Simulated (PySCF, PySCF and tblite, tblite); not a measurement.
**C7H9N: a path driven as pyramidal inversion, and NMR exchange**

How fast is pyramidal inversion in C7H9N (`CN1CC=C1C1C=C1`), and when do the exchanging lines merge?

Computed with tblite 0.8.0 (tight binding) and PySCF 2.14.0 (DFT, with response routines of our own); each step states its level. Atoms count from 0 throughout.

## (1) The starting structure

17 atoms, charge 0, multiplicity 1; geometry from: force field or distance geometry start.

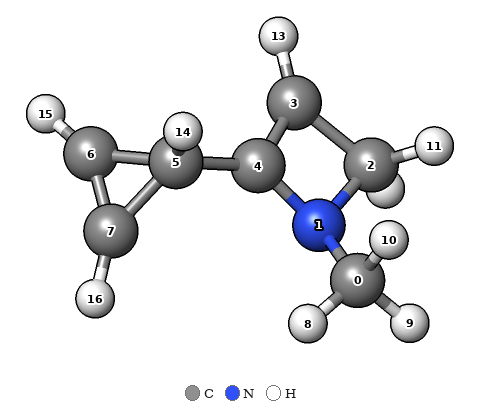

The starting geometry (carbon grey, nitrogen blue, hydrogen white), atoms numbered.

## (2) GFN2-xTB relaxation, start minimum

Job settings and geometry (Å):

```
{"job": {"xc": "GFN2-xTB", "basis": "xTB", "kind": "relax"}, "charge": 0, "multiplicity": 1}
C     -1.379400    -1.468900     0.101300
N     -0.868700    -0.178000     0.507900
C     -1.688800     0.984700     0.503900
C     -0.475300     1.660700    -0.070800
C      0.107800     0.431300    -0.112100
C      1.430400    -0.007600    -0.723500
C      2.644800     0.493100    -0.138300
C      2.342500    -0.745500     0.113000
H     -0.616900    -2.246400     0.194600
H     -2.233900    -1.752500     0.746100
H     -1.740700    -1.443500    -0.937900
H     -2.569900     0.904900    -0.160800
H     -2.020300     1.286500     1.514700
H     -0.226300     2.651000    -0.391000
H      1.445600    -0.210700    -1.778900
H      3.290600     1.317200     0.023000
H      2.551300    -1.664400     0.598900
```

On the command line:

```console
OMP_NUM_THREADS=1 python ens_run.py task.json out
```

This one command runs the whole study; its stages follow in the order run.

What it wrote:

```text
step      E/eV     max force
  0    -607.37400    5.752
  1    -607.73220    2.623
  2    -607.84307    2.204
  3    -607.88948    0.858
  4    -607.90900    0.427
  5    -607.92346    0.383
  6    -607.93088    0.289
  7    -607.93452    0.154
  8    -607.93720    0.120
  9    -607.93943    0.139
 10    -607.94171    0.133
 11    -607.94394    0.110
 12    -607.94583    0.106
 13    -607.94693    0.067
 14    -607.94750    0.058
 15    -607.94797    0.058
 16    -607.94853    0.064
 17    -607.94911    0.065
 18    -607.94960    0.052
 19    -607.95002    0.057
 20    -607.95039    0.057
 21    -607.95071    0.047
 22    -607.95097    0.035
 23    -607.95121    0.041
 24    -607.95152    0.048
 25    -607.95193    0.062
 26    -607.95240    0.058
 27    -607.95282    0.040
 28    -607.95315    0.037
 29    -607.95344    0.041
 30    -607.95373    0.045
 31    -607.95404    0.037
 32    -607.95434    0.044
 33    -607.95464    0.044
 34    -607.95491    0.038
 35    -607.95513    0.033
 36    -607.95530    0.032
 37    -607.95545    0.037
 38    -607.95559    0.035
 39    -607.95572    0.026
 40    -607.95581    0.025
 41    -607.95588    0.021
 42    -607.95594    0.017
 43    -607.95599    0.016
 44    -607.95602    0.013
 45    -607.95605    0.015
 46    -607.95609    0.019
 47    -607.95614    0.022
 48    -607.95620    0.019
 49    -607.95627    0.022
 50    -607.95634    0.020
 51    -607.95639    0.018
 52    -607.95643    0.014
 53    -607.95646    0.013
 54    -607.95649    0.011
 55    -607.95651    0.016
 56    -607.95655    0.017
 57    -607.95658    0.013
 58    -607.95660    0.015
 59    -607.95662    0.015
 60    -607.95665    0.016
 61    -607.95670    0.020
 62    -607.95675    0.019
 63    -607.95680    0.017
 64    -607.95683    0.013
 65    -607.95685    0.012
 66    -607.95688    0.014
 67    -607.95692    0.018
 68    -607.95695    0.033
 69    -607.95697    0.010
 70    -607.95698    0.009
 71    -607.95699    0.007
 72    -607.95700    0.008
 73    -607.95701    0.006
 74    -607.95701    0.004
 75    -607.95702    0.006
 76    -607.95702    0.007
 77    -607.95702    0.005
 78    -607.95703    0.003
 79    -607.95703    0.004
 80    -607.95703    0.004
 81    -607.95703    0.008
 82    -607.95704    0.009
 83    -607.95705    0.008
 84    -607.95705    0.008
 85    -607.95706    0.011
 86    -607.95707    0.015
 87    -607.95709    0.017
 88    -607.95712    0.013
 89    -607.95715    0.014
 90    -607.95720    0.016
 91    -607.95726    0.021
 92    -607.95734    0.021
 93    -607.95739    0.016
 94    -607.95742    0.014
 95    -607.95744    0.011
 96    -607.95746    0.011
 97    -607.95751    0.017
 98    -607.95760    0.026
 99    -607.95776    0.045
100    -607.95802    0.057
101    -607.95796    0.160
102    -607.95892    0.058
103    -607.95966    0.065
104    -607.95122    0.648
105    -607.96059    0.061
106    -607.96121    0.056
107    -607.96117    0.460
108    -607.96344    0.065
109    -607.96465    0.082
110    -607.95985    0.670
111    -607.96739    0.059
112    -607.96882    0.075
113    -607.96500    0.586
114    -607.97154    0.081
115    -607.97271    0.096
116    -607.97332    0.320
117    -607.97518    0.114
118    -607.97599    0.110
119    -607.97912    0.187
120    -607.98094    0.102
121    -607.98393    0.122
122    -607.98808    0.241
123    -607.99180    0.183
124    -607.98932    0.557
125    -607.99660    0.181
126    -607.99943    0.171
127    -608.00796    0.275
128    -608.01229    0.255
129    -608.02339    0.276
130    -608.01986    1.040
131    -608.02563    0.880
132    -608.03017    0.652
133    -608.03940    0.556
134    -608.04501    0.204
135    -608.04876    0.131
136    -608.05475    0.232
137    -608.05762    0.136
138    -608.06016    0.169
139    -608.06322    0.254
140    -608.06547    0.131
141    -608.06655    0.089
142    -608.06718    0.062
143    -608.06776    0.057
144    -608.06802    0.047
145    -608.06824    0.037
146    -608.06842    0.032
147    -608.06851    0.038
148    -608.06858    0.027
149    -608.06866    0.020
150    -608.06875    0.028
151    -608.06883    0.031
152    -608.06891    0.031
153    -608.06897    0.027
154    -608.06904    0.033
155    -608.06913    0.027
156    -608.06923    0.030
157    -608.06934    0.021
158    -608.06943    0.020
159    -608.06949    0.020
160    -608.06956    0.018
161    -608.06963    0.022
162    -608.06970    0.020
163    -608.06976    0.022
164    -608.06983    0.022
165    -608.06989    0.025
166    -608.06996    0.023
167    -608.07000    0.020
168    -608.07003    0.014
169    -608.07006    0.015
170    -608.07009    0.017
171    -608.07012    0.015
172    -608.07014    0.009
173    -608.07015    0.007
174    -608.07016    0.006
175    -608.07016    0.005
176    -608.07017    0.005
177    -608.07017    0.005
178    -608.07017    0.006
179    -608.07018    0.004
180    -608.07018    0.004
181    -608.07018    0.004
182    -608.07018    0.003
183    -608.07018    0.002
```

It took 1.1 s on 1 thread of AMD EPYC 7B13, shared host.

Relaxing gained 0.696 eV and moved the atoms by 0.96 Å on average (rms).

## (3) Relaxed scan, inversion

Job settings and geometry (Å):

```
{"job": {"xc": "GFN2-xTB", "basis": "xTB", "coordinate": [["t", [4, 0, 2, 1], 0.3333333333333333], ["t", [0, 2, 4, 1], 0.3333333333333333], ["t", [2, 4, 0, 1], 0.3333333333333333]], "kind": "drive"}, "charge": 0, "multiplicity": 1}
C     -0.941374    -1.343030     0.671899
N     -0.715955     0.078281     0.638592
C     -1.812180     0.994287     0.253901
C     -0.813879     1.649058    -0.662274
C      0.099309     0.718023    -0.330395
C      1.486660     0.424391    -0.684180
C      2.423194    -0.194627     0.326225
C      2.033636    -0.981709    -0.626573
H     -0.014117    -1.845503     0.945422
H     -1.693355    -1.555432     1.432839
H     -1.291582    -1.748170    -0.289045
H     -2.644260     0.491143    -0.241552
H     -2.181823     1.584716     1.093578
H     -0.824267     2.558313    -1.224635
H      1.888561     1.117149    -1.421730
H      2.966411    -0.007916     1.218645
H      2.028024    -1.926944    -1.110630
```

What it wrote:

```text
point  coordinate     E/eV
  0    -26.500     -608.03884
  1    -18.100     -607.97695
  2     -9.200     -607.92116
  3     -0.300     -607.89164
  4      8.800     -607.89288
  5     18.000     -607.96319
  6     26.500     -608.03850
  7     34.200     -608.06920
```

Wall time 1.9 s (1 thread of AMD EPYC 7B13, shared host).

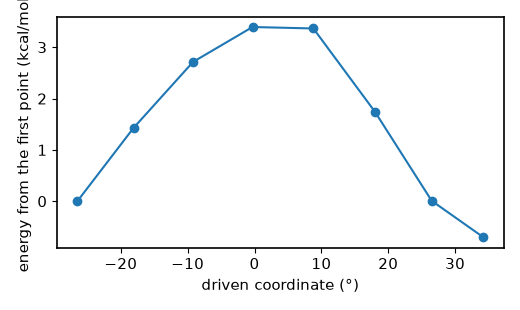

Energy along the scan.

## (4) Nudged elastic band, leg 1

The job, as its differences from that of step 3:

```diff
@@ -1,2 +1,2 @@
-{"job": {"xc": "GFN2-xTB", "basis": "xTB", "coordinate": [["t", [4, 0, 2, 1], 0.3333333333333333], ["t", [0, 2, 4, 1], 0.3333333333333333], ["t", [2, 4, 0, 1], 0.3333333333333333]], "kind": "drive"}, "charge": 0, "multiplicity": 1}
+{"job": {"xc": "GFN2-xTB", "basis": "xTB", "kind": "neb"}, "charge": 0, "multiplicity": 1}
 C     -0.941374    -1.343030     0.671899
```

What it wrote:

```text
image   E - E0 / eV
  0       0.0000
  1       0.0845
  2       0.1790
  3       0.0952
  4       0.0530
  5       0.0171
  6       0.0000
```

It took 2.5 s on 1 thread of AMD EPYC 7B13, shared host; peak memory 0.19 GiB.

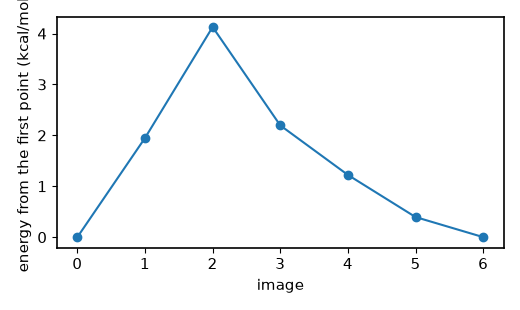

Energy along the band.

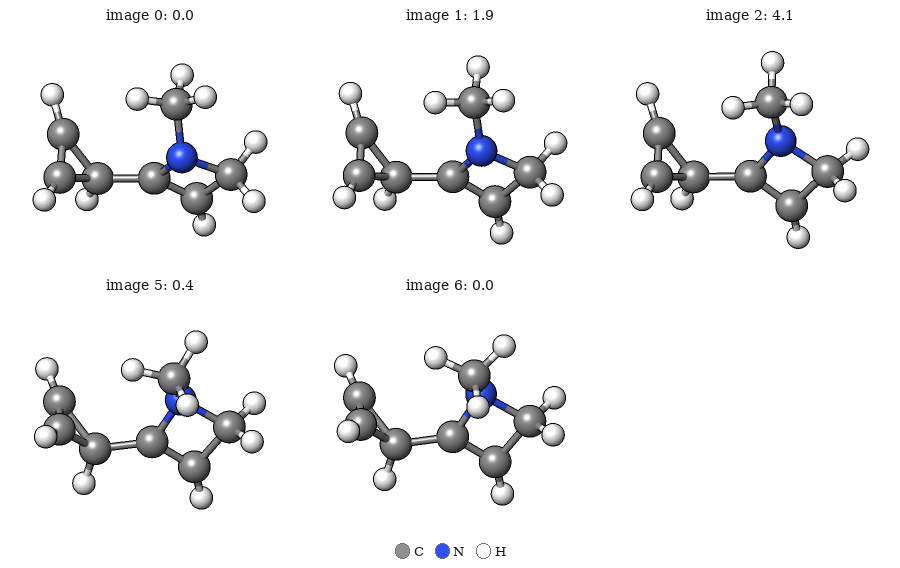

Images along the band, with energies in kcal/mol.

## (5) Saddle search, leg 1

Job settings and geometry (Å):

```
{"job": {"xc": "GFN2-xTB", "basis": "xTB", "kind": "saddle"}, "charge": 0, "multiplicity": 1}
C     -0.930652    -1.404438     0.730555
N     -0.903752    -0.134050     0.082536
C     -1.848556     0.977523     0.121492
C     -0.735418     1.791963    -0.497256
C      0.076445     0.711915    -0.427019
C      1.475890     0.417936    -0.743296
C      2.387945    -0.185341     0.302633
C      2.025674    -0.981649    -0.654659
H      0.051244    -1.666548     1.129032
H     -1.648664    -1.390392     1.554019
H     -1.237470    -2.193196     0.027840
H     -2.742617     0.808066    -0.480347
H     -2.134198     1.277922     1.132315
H     -0.685944     2.777412    -0.900903
H      1.903181     1.114208    -1.462994
H      2.909066     0.014985     1.205721
H      2.037824    -1.936316    -1.119668
```

What it wrote:

```text
step      E/eV     max force
  0    -607.89116   0.0557
  1    -607.88771   0.1287
  2    -607.88931   0.0547
  3    -607.88838   0.0533
  4    -607.89123   0.1165
  5    -607.88986   0.0245
  6    -607.89129   0.0200
  7    -607.89299   0.0655
  8    -607.89210   0.0134
  9    -607.89318   0.0230
 10    -607.89416   0.0322
 11    -607.89520   0.0209
 12    -607.89648   0.0422
 13    -607.89785   0.0602
 14    -607.89892   0.0513
 15    -607.89868   0.1426
 16    -607.89948   0.0218
 17    -607.89995   0.0257
 18    -607.90035   0.0318
 19    -607.90050   0.0600
 20    -607.90050   0.0103
 21    -607.90065   0.0057
 22    -607.90078   0.0226
 23    -607.90072   0.0045
lowest wavenumbers (cm-1): -232.4 50.5 63.0 158.5 172.1 301.3
```

It took 6.3 s on 1 thread of AMD EPYC 7B13, shared host; peak memory 0.19 GiB.

Point group C1; 1 imaginary mode, 232i cm⁻¹, carried by N1, C0, H9, H10. Steps downhill from it reached both ends.

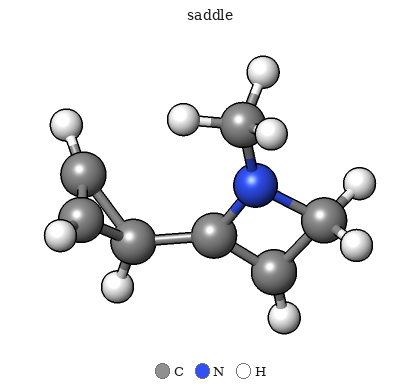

The saddle point.

(Part 1 of 2 ends here.)
